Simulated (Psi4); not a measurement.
**Run report: GeHF₂, energy and gradient calculation**

GeHF₂, multiplicity 2, SMILES [F][GeH][F], computed with CAM-B3LYP/aug-cc-pVDZ, UKS (Psi4 1.11).

A bond length was changed on purpose from its optimised value.

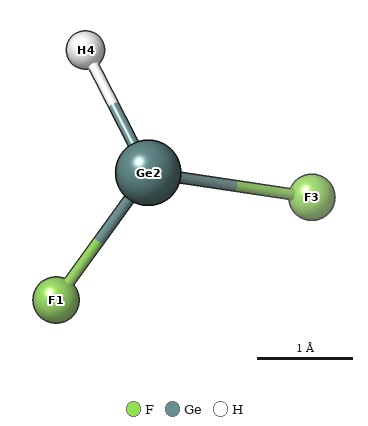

**Figure 1.** The structure as given in the input (ball-and-stick view, seen at a tilt; atoms are numbered from 1 in the order of the input). Sticks mark near contacts.

Input file (f2geh.dat)
```
memory 1600 MB

molecule {
  0 2
  F
  Ge 1 R2
  F 2 R3 1 A3
  H 2 R4 1 A4 3 D4

  R2 = 1.732433
  R3 = 1.9923
  A3 = 103.8318
  R4 = 1.563799
  A4 = 106.94737
  D4 = 112.88891
  symmetry c1
  no_reorient
  no_com
}

set basis aug-cc-pVDZ
set reference uks
set puream true
set e_convergence 1e-09
set d_convergence 1e-08
set scf_type pk
set dft_radial_points 99
set dft_spherical_points 590
set maxiter 200

energy_value, wavefunction = gradient('cam-b3lyp', return_wfn=True)
oeprop(wavefunction, 'QUADRUPOLE', 'WIBERG_LOWDIN_INDICES', 'MULLIKEN_CHARGES', title='CAM-B3LYP')
```

Run as:
```bash
psi4 -i f2geh.dat -o f2geh.out -n 1
```

Output
```
Psi4 1.11 release

gradient() will perform analytic gradient computation.

   => Loading Basis Set <=

    Name: AUG-CC-PVDZ
    Role: ORBITAL
    Keyword: BASIS

         ---------------------------------------------------------
                                   SCF
                              UKS Reference
                        1 Threads,   1525 MiB Core
         ---------------------------------------------------------

  ==> Geometry <==

    Molecular point group: c1
    Full point group: C1

    Geometry (in Angstrom), charge = 0, multiplicity = 2:

       Center              X                  Y                   Z               Mass
    ------------   -----------------  -----------------  -----------------  -----------------
         F           -0.012299104430     0.320268218334    -1.525172655780    18.998403162730
         GE          -0.012299104430     0.320268218334     0.207260344220    73.921177761000
         F           -0.012299104430    -1.614258549793     0.683564315857    18.998403162730
         H            1.365803517292     0.902087245271     0.663097043377     1.007825032230

  Running in c1 symmetry.

  Rotational constants: A =      0.47641  B =      0.19860  C =      0.14455 [cm^-1]
  Rotational constants: A =  14282.53887  B =   5953.95085  C =   4333.50144 [MHz]
  Nuclear repulsion =  193.350349524850998

  Charge       = 0
  Multiplicity = 2
  Electrons    = 51
  Nalpha       = 26
  Nbeta        = 25

  ==> Algorithm <==

  SCF Algorithm Type is PK.
  DIIS enabled.
  MOM disabled.
  Fractional occupation disabled.
  Guess Type is SAD.
  Energy threshold   = 1.00e-09
  Density threshold  = 1.00e-08
  Integral threshold = 1.00e-12

  ==> Primary Basis <==

  Basis Set: AUG-CC-PVDZ
    Blend: AUG-CC-PVDZ
    Number of shells: 37
    Number of basis functions: 91
    Number of Cartesian functions: 98
    Spherical Harmonics?: true
    Max angular momentum: 2

  ==> DFT Potential <==

   => LibXC <=

    Version 7.1.2

   => Composite Functional: CAM-B3LYP <=

    CAM-B3LYP Hyb-GGA Exchange-Correlation Functional

    Deriv               =              1
    GGA                 =           TRUE
    Meta                =          FALSE

    Exchange Hybrid     =           TRUE
    MP2 Hybrid          =          FALSE

   => Exchange Functionals <=

    0.3500         Becke 88 [omega = 0.3300]
    0.4600   Short-range recipe for B88 functional - erf [omega = 0.3300]

   => Exact (HF) Exchange <=

    0.4600            HF,LR [omega = 0.3300]
    0.1900               HF

   => Correlation Functionals <=

    0.1900   Vosko, Wilk & Nusair (VWN5)
    0.8100   Lee, Yang & Parr

   => LibXC Density Thresholds  <==

    XC_HYB_GGA_XC_CAM_B3LYP:  1.00E-14

   => Molecular Quadrature <=

    Radial Scheme          =       TREUTLER
    Pruning Scheme         =           NONE
    Nuclear Scheme         =       TREUTLER

    Blocking Scheme        =         OCTREE
    BS radius alpha        =              1
    Pruning alpha          =              1
    Radial Points          =             99
    Spherical Points       =            590
    Total Points           =         228105
    Total Blocks           =           1721
    Max Points             =            256
    Max Functions          =             91
    Weights Tolerance      =       1.00E-15

  ==> Integral Setup <==

  Using in-core PK algorithm.
   Calculation information:
      Number of atoms:                   4
      Number of AO shells:              37
      Number of primitives:            150
      Number of atomic orbitals:        98
      Number of basis functions:        91

      Integral cutoff                 1.00e-12
      Number of threads:                 1

  Performing in-core PK
  Using 26290173 doubles for integral storage.
  We computed 244315 shell quartets total.
  Whereas there are 247456 unique shell quartets.

  Computing range-separated integrals for PK
  We computed 244315 wK shell quartets total.
  Whereas there are 247456 wK unique shell quartets.

  ==> DiskJK: Disk-Based J/K Matrices <==

    J tasked:                  Yes
    K tasked:                  Yes
    wK tasked:                 Yes
    Omega:               3.300E-01
    Memory [MiB]:              613
    Schwarz Cutoff:          1E-12

  Cached 100.0% of DFT collocation blocks in 0.518 [GiB].

  Minimum eigenvalue in the overlap matrix is 1.3966806586E-03.
  Reciprocal condition number of the overlap matrix is 2.4816778966E-04.
    Using symmetric orthogonalization.

  ==> Pre-Iterations <==

  SCF Guess: Superposition of Atomic Densities via on-the-fly atomic UHF (no occupation information).

   -------------------------
    Irrep   Nso     Nmo
   -------------------------
     A         91      91
   -------------------------
    Total      91      91
   -------------------------

  ==> Iterations <==

                        Total Energy        Delta E     RMS |[F,P]|

   @UKS iter SAD: -2273.19210291323498   -2.27319e+03   0.00000e+00
   @UKS iter   1: -2276.87613424948086   -3.68403e+00   1.20987e-02 DIIS/ADIIS
   @UKS iter   2: -2277.23192633859253   -3.55792e-01   7.54067e-03 DIIS/ADIIS
   @UKS iter   3: -2277.36608971079659   -1.34163e-01   1.63915e-03 DIIS/ADIIS
   @UKS iter   4: -2277.37198450170308   -5.89479e-03   7.51696e-04 DIIS/ADIIS
   @UKS iter   5: -2277.37362977529438   -1.64527e-03   8.63340e-05 DIIS
   @UKS iter   6: -2277.37366607058584   -3.62953e-05   5.65689e-05 DIIS
   @UKS iter   7: -2277.37367984411776   -1.37735e-05   2.04713e-05 DIIS
   @UKS iter   8: -2277.37368364130771   -3.79719e-06   3.67044e-06 DIIS
   @UKS iter   9: -2277.37368386836215   -2.27054e-07   9.65990e-07 DIIS
   @UKS iter  10: -2277.37368388671712   -1.83550e-08   2.79829e-07 DIIS
   @UKS iter  11: -2277.37368388876530   -2.04818e-09   1.12072e-07 DIIS
   @UKS iter  12: -2277.37368388902041   -2.55113e-10   3.47210e-08 DIIS
   @UKS iter  13: -2277.37368388904815   -2.77396e-11   1.26107e-08 DIIS
   @UKS iter  14: -2277.37368388905179   -3.63798e-12   3.79017e-09 DIIS
  Energy and wave function converged.

  ==> Post-Iterations <==

   Electrons on quadrature grid:
      Nalpha   =   26.0000013289 ; deviation = 1.329e-06
      Nbeta    =   25.0000012856 ; deviation = 1.286e-06
      Ntotal   =   51.0000026146 ; deviation = 2.615e-06

   @Spin Contamination Metric:   5.268863996E-03
   @S^2 Expected:                7.500000000E-01
   @S^2 Observed:                7.552688640E-01
   @S   Expected:                5.000000000E-01
   @S   Observed:                5.000000000E-01

    Orbital Energies [Eh]
    ---------------------

    Alpha Occupied:

       1A   -398.947733     2A    -49.979544     3A    -44.504456
       4A    -44.503577     5A    -44.502772     6A    -24.795813
       7A    -24.745854     8A     -6.406316     9A     -4.579785
      10A     -4.578365    11A     -4.575739    12A     -1.408773
      13A     -1.397273    14A     -1.395665    15A     -1.394142
      16A     -1.393429    17A     -1.263783    18A     -1.193830
      19A     -0.671707    20A     -0.544595    21A     -0.526993
      22A     -0.519545    23A     -0.476996    24A     -0.451404
      25A     -0.445463    26A     -0.347780

    Alpha Virtual:

      27A     -0.018064    28A      0.000879    29A      0.015471
      30A      0.041769    31A      0.065640    32A      0.078523
      33A      0.081707    34A      0.110521    35A      0.153952
      36A      0.157879    37A      0.165476    38A      0.196787
      39A      0.232029    40A      0.260733    41A      0.263036
      42A      0.274496    43A      0.280591    44A      0.282549
      45A      0.293222    46A      0.305106    47A      0.381565
      48A      0.402237    49A      0.414537    50A      0.440762
      51A      0.453818    52A      0.536318    53A      0.552524
      54A      0.580105    55A      0.599028    56A      0.613123
      57A      0.698799    58A      0.772315    59A      0.824434
      60A      1.007678    61A      1.186137    62A      1.208376
      63A      1.231940    64A      1.246255    65A      1.284958
      66A      1.331709    67A      1.377432    68A      1.388539
      69A      1.405442    70A      1.429244    71A      1.463832
      72A      1.469899    73A      1.500295    74A      1.601128
      75A      1.719890    76A      1.752323    77A      1.833537
      78A      1.945244    79A      1.996555    80A      2.398009
      81A      2.541388    82A      4.485109    83A      4.497407
      84A      4.530129    85A      4.549664    86A      4.581428
      87A      4.603845    88A      4.626659    89A      4.668666
      90A      4.690292    91A      4.727147

    Beta Occupied:

       1A   -398.946503     2A    -49.978583     3A    -44.503421
       4A    -44.502424     5A    -44.501816     6A    -24.793006
       7A    -24.742455     8A     -6.403802     9A     -4.577443
      10A     -4.575824    11A     -4.573657    12A     -1.406170
      13A     -1.394643    14A     -1.391894    15A     -1.391303
      16A     -1.390523    17A     -1.257339    18A     -1.185442
      19A     -0.649467    20A     -0.525040    21A     -0.520573
      22A     -0.508995    23A     -0.455121    24A     -0.443479
      25A     -0.440352

    Beta Virtual:

      26A     -0.135637    27A     -0.009940    28A      0.005498
      29A      0.018456    30A      0.043097    31A      0.069405
      32A      0.082907    33A      0.094717    34A      0.120654
      35A      0.157403    36A      0.161213    37A      0.171333
      38A      0.197177    39A      0.236120    40A      0.261684
      41A      0.264357    42A      0.275793    43A      0.282182
      44A      0.283835    45A      0.295104    46A      0.311012
      47A      0.387435    48A      0.407871    49A      0.418583
      50A      0.449699    51A      0.455290    52A      0.546059
      53A      0.557133    54A      0.596507    55A      0.613076
      56A      0.619682    57A      0.709717    58A      0.781998
      59A      0.833831    60A      1.034527    61A      1.187486
      62A      1.210428    63A      1.233622    64A      1.248525
      65A      1.286274    66A      1.337089    67A      1.381514
      68A      1.390779    69A      1.408607    70A      1.433665
      71A      1.469524    72A      1.472797    73A      1.506378
      74A      1.609345    75A      1.744896    76A      1.777793
      77A      1.847898    78A      1.949897    79A      2.011804
      80A      2.403160    81A      2.546648    82A      4.489691
      83A      4.503348    84A      4.534269    85A      4.554634
      86A      4.589957    87A      4.606769    88A      4.632980
      89A      4.674041    90A      4.696024    91A      4.735352

    Final Occupation by Irrep:
              A
    DOCC [    25 ]
    SOCC [     1 ]
    NA   [    26 ]
    NB   [    25 ]

  @UKS Final Energy: -2277.37368388905179

   => Energetics <=

    Nuclear Repulsion Energy =            193.3503495248509978
    One-Electron Energy =               -3557.3190836636877066
    Two-Electron Energy =                1164.1686185904491140
    DFT Exchange-Correlation Energy =     -77.5735683406640675
    Empirical Dispersion Energy =           0.0000000000000000
    VV10 Nonlocal Energy =                  0.0000000000000000
    Total Energy =                      -2277.3736838890517902

  UHF NO Occupations:
  HONO-2 :   24  A 1.9994799
  HONO-1 :   25  A 1.9981306
  HONO-0 :   26  A 1.0000000
  LUNO+0 :   27  A 0.0018694
  LUNO+1 :   28  A 0.0005201
  LUNO+2 :   29  A 0.0001966
  LUNO+3 :   30  A 0.0000169

Computation Completed

Properties will be evaluated at   0.000000,   0.000000,   0.000000 [a0]

Properties computed using the SCF density matrix

 Multipole Moments:

 ------------------------------------------------------------------------------------
     Multipole            Electronic (a.u.)      Nuclear  (a.u.)        Total (a.u.)
 ------------------------------------------------------------------------------------

 L = 1.  Multiply by 2.5417464519 to convert [e a0] to [Debye]
 Dipole X            :         -1.3254170            1.4188976            0.0934807
 Dipole Y            :          2.2941446           -0.9358732            1.3582715
 Dipole Z            :          1.0188896           -0.5273224            0.4915672
 Magnitude           :                                                    1.4475076

 ------------------------------------------------------------------------------------

	total time  =         49 seconds =       0.82 minutes

         ------------------------------------------------------------
                                   SCF GRAD
         ------------------------------------------------------------

  ==> Geometry <==

    Molecular point group: c1
    Full point group: C1

    Geometry (in Angstrom), charge = 0, multiplicity = 2:

       Center              X                  Y                   Z               Mass
    ------------   -----------------  -----------------  -----------------  -----------------
         F           -0.012299104430     0.320268218334    -1.525172655780    18.998403162730
         GE          -0.012299104430     0.320268218334     0.207260344220    73.921177761000
         F           -0.012299104430    -1.614258549793     0.683564315857    18.998403162730
         H            1.365803517292     0.902087245271     0.663097043377     1.007825032230

  Nuclear repulsion =  193.350349524850998

  ==> Basis Set <==

  Basis Set: AUG-CC-PVDZ
    Blend: AUG-CC-PVDZ
    Number of shells: 37
    Number of basis functions: 91
    Number of Cartesian functions: 98
    Spherical Harmonics?: true
    Max angular momentum: 2

  ==> DirectJKGrad: Integral-Direct SCF Gradients <==

    Gradient:                    1
    J tasked:                  Yes
    K tasked:                  Yes
    wK tasked:                 Yes
    Omega:               3.300E-01
    Integrals threads:           1
    Schwarz Cutoff:          1E-12

  ==> DFT Potential <==

   => LibXC <=

    Version 7.1.2

   => Composite Functional: CAM-B3LYP <=

    CAM-B3LYP Hyb-GGA Exchange-Correlation Functional

    Deriv               =              1
    GGA                 =           TRUE
    Meta                =          FALSE

    Exchange Hybrid     =           TRUE
    MP2 Hybrid          =          FALSE

   => Exchange Functionals <=

    0.3500         Becke 88 [omega = 0.3300]
    0.4600   Short-range recipe for B88 functional - erf [omega = 0.3300]

   => Exact (HF) Exchange <=

    0.4600            HF,LR [omega = 0.3300]
    0.1900               HF

   => Correlation Functionals <=

    0.1900   Vosko, Wilk & Nusair (VWN5)
    0.8100   Lee, Yang & Parr

   => LibXC Density Thresholds  <==

    XC_HYB_GGA_XC_CAM_B3LYP:  1.00E-14

   => Molecular Quadrature <=

    Radial Scheme          =       TREUTLER
    Pruning Scheme         =           NONE
    Nuclear Scheme         =       TREUTLER

    Blocking Scheme        =         OCTREE
    BS radius alpha        =              1
    Pruning alpha          =              1
    Radial Points          =             99
    Spherical Points       =            590
    Total Points           =         228105
    Total Blocks           =           1721
    Max Points             =            256
    Max Functions          =             91
    Weights Tolerance      =       1.00E-15

  -Total Gradient:
     Atom            X                  Y                   Z
    ------   -----------------  -----------------  -----------------
       1       -0.000463614625    -0.000081276059     0.006917557668
       2        0.003025124613     0.063179436780    -0.022029874320
       3       -0.001226180055    -0.064174891946     0.015471746010
       4       -0.001470003640     0.000990742477    -0.000372444976

	total time  =         74 seconds =       1.23 minutes

Properties will be evaluated at   0.000000,   0.000000,   0.000000 [a0]

Properties computed using the CAM-B3LYP density matrix

 Multipole Moments:

 ------------------------------------------------------------------------------------
     Multipole            Electronic (a.u.)      Nuclear  (a.u.)        Total (a.u.)
 ------------------------------------------------------------------------------------

 L = 1.  Multiply by 2.5417464519 to convert [e a0] to [Debye]
 Dipole X            :         -1.3254170            1.4188976            0.0934807
 Dipole Y            :          2.2941446           -0.9358732            1.3582715
 Dipole Z            :          1.0188896           -0.5273224            0.4915672
 Magnitude           :                                                    1.4475076

 L = 2.  Multiply by 1.3450342976 to convert [e a0^2] to [Debye ang]
 Quadrupole XX       :        -26.0567390            6.6885425          -19.3681965
 Quadrupole XY       :         -4.3914180            4.4611879            0.0697698
 Quadrupole XZ       :         -3.1424225            3.2755514            0.1331289
 Quadrupole YY       :       -124.6474092          101.6742093          -22.9731999
 Quadrupole YZ       :         43.6365953          -41.4419524            2.1946429
 Quadrupole ZZ       :       -118.8202854           96.2581351          -22.5621503
 Traceless XX        :         63.7847389          -61.5184198            2.2663191
 Traceless YY        :        -34.8059314           33.4672470           -1.3386843
 Traceless ZZ        :        -28.9788075           28.0511728           -0.9276347

 ------------------------------------------------------------------------------------
  Mulliken Charges: (a.u.)
   Center  Symbol    Alpha    Beta     Spin     Total
       1     F     4.78610  4.74934  0.03676 -0.53544
       2    GE    15.88761 15.24051  0.64710  0.87189
       3     F     4.80920  4.74000  0.06920 -0.54920
       4     H     0.51709  0.27016  0.24694  0.21275

   Total alpha = 26.00000, Total beta = 25.00000, Total charge =  0.00000

  Wiberg Bond Indices using Orthogonal Lowdin Orbitals:

  Total Bond Index:
  Irrep: 1 Size: 4 x 4

                 1                   2                   3                   4

    1     0.00000000000000     1.56097131562198     0.09182449706587     0.12736004993272
    2     1.56097131562198     0.00000000000000     1.21132631638756     1.10308980022947
    3     0.09182449706587     1.21132631638756     0.00000000000000     0.09740269899092
    4     0.12736004993272     1.10308980022947     0.09740269899092     0.00000000000000

  Alpha Contribution:
  Irrep: 1 Size: 4 x 4

                 1                   2                   3                   4

    1     0.00000000000000     0.78828102935170     0.04179265347725     0.06085903430644
    2     0.78828102935170     0.00000000000000     0.59562190602726     0.63266252264176
    3     0.04179265347725     0.59562190602726     0.00000000000000     0.04144018799080
    4     0.06085903430644     0.63266252264176     0.04144018799080     0.00000000000000

  Beta Contribution:
  Irrep: 1 Size: 4 x 4

                 1                   2                   3                   4

    1     0.00000000000000     0.77269028627028     0.05003184358861     0.06650101562628
    2     0.77269028627028     0.00000000000000     0.61570441036030     0.47042727758772
    3     0.05003184358861     0.61570441036030     0.00000000000000     0.05596251100012
    4     0.06650101562628     0.47042727758772     0.05596251100012     0.00000000000000

  Atomic Valences:

 #  #
 Irrep: 1
      1:    1.780155862620564
      2:    3.875387432239011
      3:    1.400553512444346
      4:    1.327852549153113

    Psi4 run time: 0:02:03.56
```

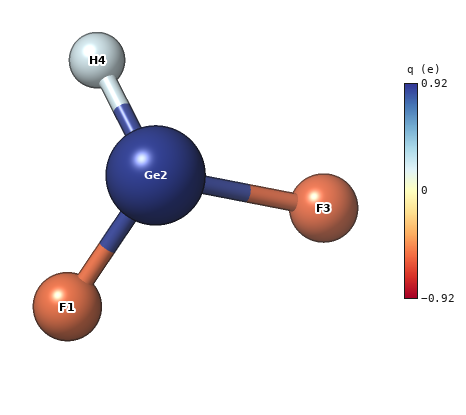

**Figure 2.** Mulliken charges, as the colour of each atom (ball-and-stick view, seen on its broad side; atoms are numbered from 1 in the order of the input). By element: F −0.55 to −0.54, Ge +0.87 and H +0.21 e.

Results in brief

| quantity | value |
| --- | --- |
| outcome | converged |
| total energy | −2277.373684 hartree |
| basis functions | 91 |
| largest force | 3.444 eV/Å |
| ⟨S²⟩ | 0.755 |
| dipole moment | 3.68 D |
| hardware | 1 thread of AMD EPYC (Zen 3), 64 GiB of memory available, shared host |
| wall time | 2.1 min |
| peak memory | 1.1 GiB |
